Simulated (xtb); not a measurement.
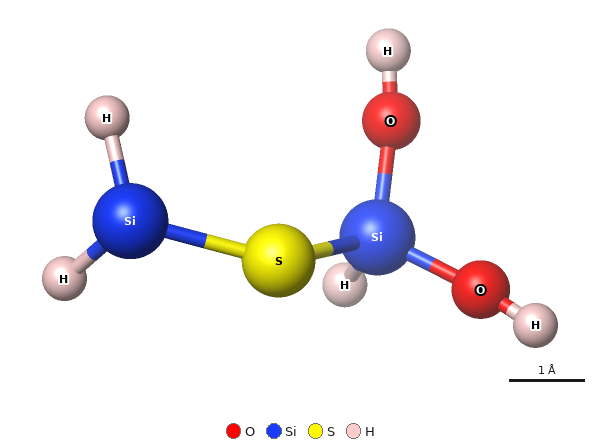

**Figure 1.** The structure as given in the input (ball-and-stick view, seen at a tilt). Bond lengths as drawn: H–O 0.95 Å, H–Si 1.44 to 1.47 Å, O–Si 1.60 Å and S–Si 2.06 to 2.13 Å.

## Si2H5SO2: frequency calculation

Si2H5SO2, multiplicity 2, computed with GFN1-xTB (xtb 6.7.1).

The geometry was optimised with GFN1-xTB.

Input file (mol.xyz):
```
10

O     -1.454923    -1.916056    -0.582910
Si    -0.550775    -0.881420     0.240298
O     -1.419778    -0.004142     1.264089
S      0.428992     0.326594    -1.213587
Si     1.812333     1.836297    -0.966833
H     -1.904803    -2.476888    -1.196244
H      0.350717    -1.669168     1.033749
H     -1.826427     0.639272     1.824476
H      1.463835     2.815214     0.072403
H      3.100830     1.330287    -0.475431
```

File input.inp:
```
$chrg 0
$spin 1
$hess
   step=0.0002
$end
```

Machine: 1 thread of Intel Xeon @ 2.70GHz, 189 GiB of memory available, shared host.

Launch command:
```bash
xtb mol.xyz --hess --gfn 1 -I input.inp | tee mol.out
```

The program's output:
```
* xtb version 6.7.1
   ID    Z sym.   atoms
    1    8 O      1, 3
    2   14 Si     2, 5
    3   16 S      4
    4    1 H      6-10

           -------------------------------------------------
          |                Calculation Setup                |
           -------------------------------------------------

          program call               : xtb mol.xyz --hess --gfn 1 -I input.inp
          coordinate file            : mol.xyz
          omp threads                :                     1

           -------------------------------------------------
          |                 G F N 1 - x T B                 |
           -------------------------------------------------

      * Hamiltonian:
        H0-scaling (s, p, d)           1.850000    2.250000    2.000000
        zeta-weighting                 0.000000
      * Dispersion:
        s8                             2.400000
        a1                             0.630000
        a2                             5.000000
        s9                             0.000000
      * Repulsion:
        kExp                           1.500000
        rExp                           1.000000
      * Coulomb:
        alpha                          2.000000
        third order                    atomic
        anisotropic                    false
      * Halogen bond correction:
        rad-scale                      1.300000
        damping                        0.440000

          ...................................................
          :                      SETUP                      :
          :.................................................:
          :  # basis functions                  48          :
          :  # atomic orbitals                  45          :
          :  # shells                           23          :
          :  # electrons                        31          :
          :  # halogen bonds                     0          :
          :  max. iterations                   250          :
          :  Hamiltonian                  GFN1-xTB          :
          :  restarted?                      false          :
          :  GBSA solvation                  false          :
          :  PC potential                    false          :
          :  electronic temp.          300.0000000     K    :
          :  accuracy                    1.0000000          :
          :  -> integral cutoff          0.2500000E+02      :
          :  -> integral neglect         0.1000000E-07      :
          :  -> SCF convergence          0.1000000E-05 Eh   :
          :  -> wf. convergence          0.2000000E-04 e    :
          :  Broyden damping             0.4000000          :
          :  net charge                          0          :
          :  unpaired electrons                  1          :
          ...................................................

 iter      E             dE          RMSdq      gap      omega  full diag
   1    -19.7933132 -0.197933E+02  0.686E+00    3.39       0.0  T
   2    -19.8138636 -0.205504E-01  0.399E+00    3.29       1.0  T
   3    -19.8011433  0.127204E-01  0.126E+00    3.25       1.0  T
   4    -19.8185678 -0.174245E-01  0.244E-01    3.25       1.0  T
   5    -19.8188166 -0.248829E-03  0.123E-01    3.24       1.0  T
   6    -19.8190068 -0.190191E-03  0.262E-02    3.25       1.2  T
   7    -19.8190111 -0.430932E-05  0.539E-03    3.25       5.9  T
   8    -19.8190112 -0.801563E-07  0.139E-03    3.25      22.7  T
   9    -19.8190112 -0.207023E-08  0.974E-05    3.25     324.5  T
  10    -19.8190112 -0.171401E-09  0.284E-05    3.25    1113.3  T

   *** convergence criteria satisfied after 10 iterations ***

         #    Occupation            Energy/Eh            Energy/eV
      -------------------------------------------------------------
         1        2.0000           -0.8239690             -22.4213
       ...           ...                  ...                  ...
        10        2.0000           -0.5162604             -14.0482
        11        2.0000           -0.4870175             -13.2524
        12        2.0000           -0.4436919             -12.0735
        13        2.0000           -0.4392013             -11.9513
        14        2.0000           -0.4107395             -11.1768
        15        2.0000           -0.4038077             -10.9882
        16        1.0000           -0.3004949              -8.1769 (HOMO)
        17                         -0.1810221              -4.9259 (LUMO)
        18                         -0.1481465              -4.0313
        19                         -0.1203313              -3.2744
        20                         -0.1174325              -3.1955
        21                         -0.1113516              -3.0300
       ...                                ...                  ...
        45                          1.5755989              42.8742
      -------------------------------------------------------------
                  HL-Gap            0.1194728 Eh            3.2510 eV
             Fermi-level           -0.2964549 Eh           -8.0669 eV

 SCC (total)                   0 d,  0 h,  0 min,  0.014 sec
 SCC setup                      ...        0 min,  0.000 sec (  0.792%)
 Dispersion                     ...        0 min,  0.000 sec (  0.371%)
 classical contributions        ...        0 min,  0.000 sec (  0.189%)
 integral evaluation            ...        0 min,  0.003 sec ( 24.505%)
 iterations                     ...        0 min,  0.004 sec ( 27.592%)
 molecular gradient             ...        0 min,  0.006 sec ( 44.702%)
 printout                       ...        0 min,  0.000 sec (  1.774%)

         :::::::::::::::::::::::::::::::::::::::::::::::::::::
         ::                     SUMMARY                     ::
         :::::::::::::::::::::::::::::::::::::::::::::::::::::
         :: total energy             -19.683304926121 Eh    ::
         :: gradient norm              0.000150331719 Eh/a0 ::
         :: HOMO-LUMO gap              3.251021160210 eV    ::
         ::.................................................::
         :: SCC energy               -19.819011212356 Eh    ::
         :: -> electrostatic           0.074242764753 Eh    ::
         :: repulsion energy           0.139715773343 Eh    ::
         :: dispersion energy         -0.004009487108 Eh    ::
         :: halogen bond corr.         0.000000000000 Eh    ::
         :: add. restraining           0.000000000000 Eh    ::
         :: total charge               0.000000000000 e     ::
         :::::::::::::::::::::::::::::::::::::::::::::::::::::

           -------------------------------------------------
          |                Numerical Hessian                |
           -------------------------------------------------
step length          :   0.00020
SCC accuracy         :   0.30000
Hessian scale factor :   1.00000
frozen atoms in %    :   0.00000    0
RMS gradient         :   0.00015
estimated CPU  time      0.01 min

writing file <hessian>.

 projected vibrational frequencies (cm⁻¹)
eigval :       -0.00    -0.00    -0.00    -0.00     0.00     0.00
eigval :       30.58    59.27    70.02   206.18   240.18   273.39
eigval :      291.69   350.79   370.98   396.39   480.74   535.81
eigval :      627.74   649.42   737.80   801.75   888.81   900.22
eigval :      976.62  2061.86  2074.67  2280.30  3845.52  3847.91
           -------------------------------------------------
          |                Property Printout                |
           -------------------------------------------------

    * Orbital Energies and Occupations

         #    Occupation            Energy/Eh            Energy/eV
      -------------------------------------------------------------
         1        2.0000           -0.8239689             -22.4213
       ...           ...                  ...                  ...
         4        2.0000           -0.6433083             -17.5053
         5        2.0000           -0.6065582             -16.5053
         6        2.0000           -0.5757934             -15.6681
         7        2.0000           -0.5514115             -15.0047
         8        2.0000           -0.5411324             -14.7250
         9        2.0000           -0.5308705             -14.4457
        10        2.0000           -0.5162605             -14.0482
        11        2.0000           -0.4870177             -13.2524
        12        2.0000           -0.4436918             -12.0735
        13        2.0000           -0.4392013             -11.9513
        14        2.0000           -0.4107395             -11.1768
        15        2.0000           -0.4038076             -10.9882
        16        1.0000           -0.3004948              -8.1769 (HOMO)
        17                         -0.1810220              -4.9259 (LUMO)
        18                         -0.1481465              -4.0313
        19                         -0.1203314              -3.2744
        20                         -0.1174324              -3.1955
        21                         -0.1113516              -3.0300
        22                         -0.1017926              -2.7699
        23                         -0.0706310              -1.9220
        24                         -0.0504007              -1.3715
        25                         -0.0339857              -0.9248
        26                         -0.0211178              -0.5746
        27                         -0.0187586              -0.5104
       ...                                ...                  ...
        45                          1.5755984              42.8742
      -------------------------------------------------------------
                  HL-Gap            0.1194728 Eh            3.2510 eV
             Fermi-level           -0.2964548 Eh           -8.0669 eV

  Mulliken/CM5 charges         n(s)   n(p)   n(d)
     1O    -0.49427 -0.67507   1.619  4.875  0.000
     2Si    0.50553  0.38212   0.942  1.391  1.161
     3O    -0.49681 -0.67733   1.619  4.878  0.000
     4S    -0.16945 -0.11598   1.857  4.308  0.005
     5Si    0.14263 -0.05293   1.366  1.902  0.589
     6H     0.35876  0.53855   0.641  0.000  0.000
     7H    -0.04946  0.05001   1.049  0.000  0.000
     8H     0.35929  0.53895   0.641  0.000  0.000
     9H    -0.07871  0.00517   1.079  0.000  0.000
    10H    -0.07754  0.00652   1.078  0.000  0.000

Wiberg/Mayer (AO) data.
largest (>0.10) Wiberg bond orders for each atom

 ---------------------------------------------------------------------------
     #   Z sym  total        # sym  WBO       # sym  WBO       # sym  WBO
 ---------------------------------------------------------------------------
     1   8 O    2.293 --     2 Si   1.406     6 H    0.845
     2  14 Si   4.986 --     1 O    1.406     3 O    1.398     4 S    1.049
                             7 H    0.936     5 Si   0.157
     3   8 O    2.289 --     2 Si   1.398     8 H    0.844
     4  16 S    2.585 --     5 Si   1.448     2 Si   1.049
     5  14 Si   3.553 --     4 S    1.448    10 H    0.955     9 H    0.954
                             2 Si   0.157
     6   1 H    0.871 --     1 O    0.845
     7   1 H    0.994 --     2 Si   0.936
     8   1 H    0.872 --     3 O    0.844
     9   1 H    1.004 --     5 Si   0.954
    10   1 H    1.004 --     5 Si   0.955
 ---------------------------------------------------------------------------

Topologies differ in total number of bonds
Writing topology from bond orders to xtbtopo.mol

 dipole moment from electron density (au)
     X       Y       Z
  -0.9220  -0.0971   0.1354  total (Debye):    2.381

           -------------------------------------------------
          |               Frequency Printout                |
           -------------------------------------------------
 projected vibrational frequencies (cm⁻¹)
eigval :       -0.00    -0.00    -0.00    -0.00     0.00     0.00
eigval :       30.58    59.27    70.02   206.18   240.18   273.39
eigval :      291.69   350.79   370.98   396.39   480.74   535.81
eigval :      627.74   649.42   737.80   801.75   888.81   900.22
Molecule has no symmetry elements
It seems to be the C1 point group
eigval :      976.62  2061.86  2074.67  2280.30  3845.52  3847.91
 reduced masses (amu)
   1: 21.57   2: 22.35   3: 18.92   4: 25.15   5: 23.89   6: 23.04   7: 20.82   8:  5.78
   9: 24.04  10: 18.60  11: 19.14  12:  4.44  13: 19.68  14:  2.93  15:  2.82  16:  3.09
  17: 26.37  18:  2.95  19: 10.01  20: 23.93  21:  3.46  22:  2.34  23: 17.78  24:  2.73
  25: 20.50  26:  2.10  27:  1.68  28:  1.83  29:  1.95  30:  1.95
 IR intensities (km·mol⁻¹)
   1:  0.43   2:  0.71   3:  0.47   4:  0.04   5:  0.13   6:  0.38   7:  0.65   8:  4.17
   9:  0.34  10:  1.17  11: 22.21  12: 95.59  13:190.57  14:161.70  15:264.70  16:168.86
  17:122.69  18: 62.51  19:351.21  20: 45.78  21:336.96  22: 76.58  23:248.49  24:285.77
  25:279.45  26:556.95  27:164.99  28:186.13  29:125.12  30: 87.05
 Raman intensities (Ä⁴*amu⁻¹)
   1:  0.00   2:  0.00   3:  0.00   4:  0.00   5:  0.00   6:  0.00   7:  0.00   8:  0.00
   9:  0.00  10:  0.00  11:  0.00  12:  0.00  13:  0.00  14:  0.00  15:  0.00  16:  0.00
  17:  0.00  18:  0.00  19:  0.00  20:  0.00  21:  0.00  22:  0.00  23:  0.00  24:  0.00
  25:  0.00  26:  0.00  27:  0.00  28:  0.00  29:  0.00  30:  0.00
 output can be read by thermo (or use thermo option).
 writing <g98.out> molden fake output.
 recommended (thermochemical) frequency scaling factor: 1.0
           -------------------------------------------------
          |             Thermodynamic Functions             |
           -------------------------------------------------

c1  symmetry found (for desy threshold:  0.10E+00) used in thermo

          ...................................................
          :                      SETUP                      :
          :.................................................:
          :  # frequencies                          24      :
          :  # imaginary freq.                       0      :
          :  linear?                             false      :
          :  only rotor calc.                    false      :
          :  symmetry                               c1      :
          :  rotational number                       1      :
          :  scaling factor                  1.0000000      :
          :  rotor cutoff                   50.0000000 cm⁻¹ :
          :  imag. cutoff                  -20.0000000 cm⁻¹ :
          :.................................................:

    mode    ω/cm⁻¹     T·S(HO)/kcal·mol⁻¹    T·S(FR)/kcal·mol⁻¹   T·S(vib)
   ------------------------------------------------------------------------
       1     30.58    -1.72679 ( 12.27%)    -1.20174 ( 87.73%)    -1.26615
       2     59.27    -1.33610 ( 66.38%)    -1.00590 ( 33.62%)    -1.22509
       3     70.02    -1.23817 ( 79.36%)    -0.95657 ( 20.64%)    -1.18005
       4    206.18    -0.61932 ( 99.66%)    -0.63678 (  0.34%)    -0.61938
       5    240.18    -0.53712 ( 99.81%)    -0.59157 (  0.19%)    -0.53722
       6    273.39    -0.46949 ( 99.89%)    -0.55322 (  0.11%)    -0.46959
       7    291.69    -0.43654 ( 99.91%)    -0.53403 (  0.09%)    -0.43662
   ------------------------------------------------------------------------

   temp. (K)  partition function   enthalpy   heat capacity  entropy
                                   cal/mol     cal/K/mol   cal/K/mol   J/K/mol
 298.15  VIB  0.106E+04             4066.198     23.340     25.368
         ROT  0.320E+06              888.752      2.981     28.174
         INT  0.339E+09             4954.950     26.321     53.542
         TR   0.136E+28             1481.254      4.968     40.371
         TOT                        6436.2039    31.2887    93.9131   392.9325

       T/K    H(0)-H(T)+PV         H(T)/Eh          T*S/Eh         G(T)/Eh
   ------------------------------------------------------------------------
    298.15    0.102567E-01    0.626515E-01    0.446212E-01    0.180304E-01
   ------------------------------------------------------------------------

         :::::::::::::::::::::::::::::::::::::::::::::::::::::
         ::                  THERMODYNAMIC                  ::
         :::::::::::::::::::::::::::::::::::::::::::::::::::::
         :: total free energy         -19.665274568254 Eh   ::
         ::.................................................::
         :: total energy              -19.683304926133 Eh   ::
         :: zero point energy           0.052394768663 Eh   ::
         :: G(RRHO) w/o ZPVE           -0.034364410784 Eh   ::
         :: G(RRHO) contrib.            0.018030357879 Eh   ::
         :::::::::::::::::::::::::::::::::::::::::::::::::::::

           -------------------------------------------------
          | TOTAL ENERGY              -19.683304926133 Eh   |
          | TOTAL ENTHALPY            -19.620653413662 Eh   |
          | TOTAL FREE ENERGY         -19.665274568254 Eh   |
          | GRADIENT NORM               0.000150465998 Eh/α |
          | HOMO-LUMO GAP               3.251020470766 eV   |
           -------------------------------------------------

------------------------------------------------------------------------
------------------------------------------------------------------------
 total:
 *  cpu-time:     0 d,  0 h,  0 min,  1.053 sec
 * ratio c/w:     0.999 speedup
 SCF:
 *  cpu-time:     0 d,  0 h,  0 min,  0.014 sec
 * ratio c/w:     1.000 speedup
 analytical hessian:
 *  cpu-time:     0 d,  0 h,  0 min,  1.023 sec
 * ratio c/w:     0.999 speedup
```

Standard error:
```
normal termination of xtb
```

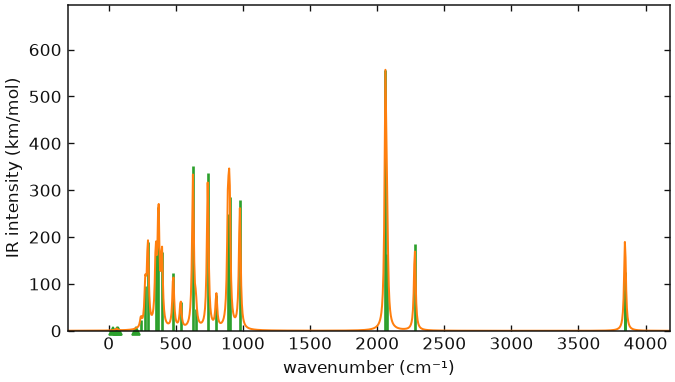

**Figure 2.** Harmonic infrared spectrum, unscaled: sticks (degenerate modes added up, dark ones marked on the axis) with a Lorentzian envelope of 16 cm⁻¹ full width, scaled to the tallest stick. 24 modes from 31 to 3848 cm⁻¹, none imaginary. The strongest line is at 2062 cm⁻¹ (557 km/mol).

Summary:

```tsv
quantity	value
outcome	converged
electrons treated	31
total energy	−19.683305 hartree
dispersion energy	−0.004009 hartree
basis functions	48
zero-point energy	0.052395 hartree
dipole moment	2.38 D
wavenumbers, lowest and highest	31 and 3848 cm⁻¹
wall time	1.1 s
peak memory	0.071 GiB
```

Remarks:

Also noted for this run: no spin polarisation: high-spin states lie too high.
